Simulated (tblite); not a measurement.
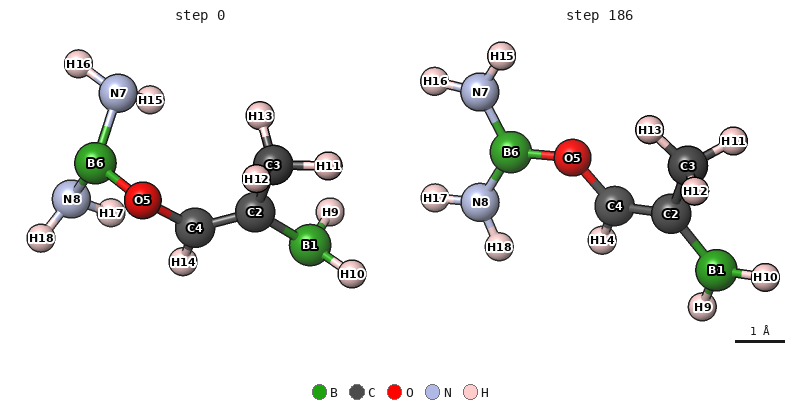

The structure of C3H10B2N2O before (left) and after (right) a relaxation, at one scale.

Style: ball-and-stick. Shown at a tilt.

Theory: GFN2-xTB geometry optimisation, gas phase (tblite). 

**Summarise the run.**

The largest move after the best rigid fit is that of H9, 2.10 Å. Largest moves by element: H 2.10 Å, O 1.39 Å, N 0.79 Å, C 0.73 Å, B 0.72 Å. Among the contacts that change: B6–N7 1.543 → 1.407 Å, O5–B6 1.495 → 1.388 Å, C4–O5 1.397 → 1.335 Å, N7–H15 1.062 → 1.002 Å. Bond angles that change, for instance: B6–N7–H15 103.0° → 121.6°, B6–N7–H16 110.6° → 124.3°, B6–N8–H17 110.2° → 122.7°. Among other motions, groups turn about C4–O5 by about 70°, C2–C3 by about 65°. Over 186 geometry steps the energy falls by 340.3 kJ/mol.

Run time: the GFN2-xTB geometry optimisation behind this (18 atoms in its input) took 1.9 s (wall time) on one thread of Arm Neoverse N1, with a peak memory of 0.18 GiB. The host was shared with other jobs, which can slow a run.
